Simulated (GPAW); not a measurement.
# Eigenchannels: Ag chain with two C atoms in line

The transmission of an Ag chain with two C atoms in line is taken apart here into eigenchannels, independent ways through the junction (PBE in GPAW, DZP basis). They are numbered by size at each energy, so that one number can stand for different waves at different energies. Both spins are treated alike.

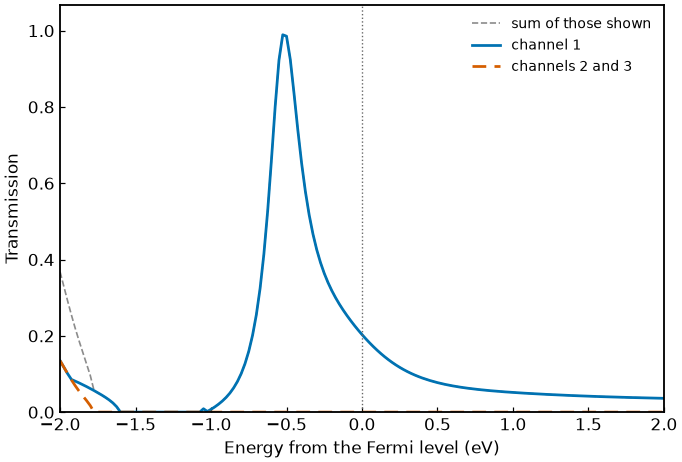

At the Fermi level channel 1, channel 2 and channel 3 pass 0.20, 0.00 and 0.00 of an electron wave for each spin; at low temperature practically all the current takes one of them. The leads are straight, evenly spaced chains, which a free chain of such atoms needn't be.

Unless a measurement is named, the values are calculated.

Measured cost: 2.2 min on 1 thread of Arm Neoverse V1, shared host (GPAW, transmission, PBE, LCAO, Ag7C, 16 atoms, k-mesh 1×1×2, basis dzp, transverse mesh 1×1).
